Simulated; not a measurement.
# Which axis? Three views of BN

BN in the hexagonal space group P6₃mc; a = 2.543 Å and c = 4.207 Å. This is the relaxed structure, by r²SCAN.

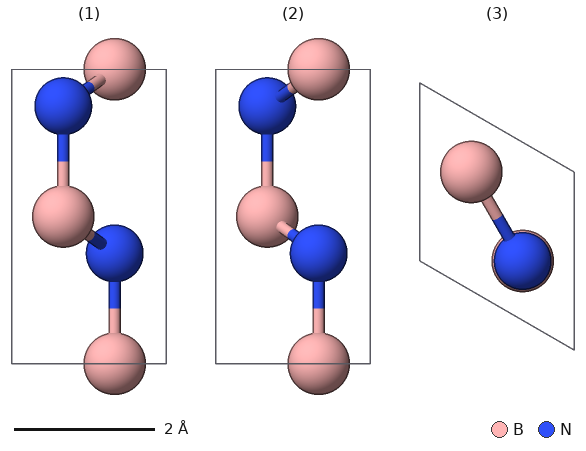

## Read from the plot

1. Which panel looks down c?

## Answers

1. Panel (3). Down c the outline of a hexagonal cell is a rhombus with angles of 60° and 120°, 2.54 Å on a side. The other two show rectangles of 2.20 by 4.21 Å, since a and b make an angle of 120° and so one of them is seen foreshortened.

Atoms that lie behind one another merge in such a view: the 5 balls drawn show at 5 places down a, 5 places down b and 2 places down c.

The run (cell relaxation, r2SCAN, BN, 4 atoms, k-mesh 12×12×7, cutoff 500 eV) took 4.4 s on 8 threads of Arm Neoverse V2, shared host.
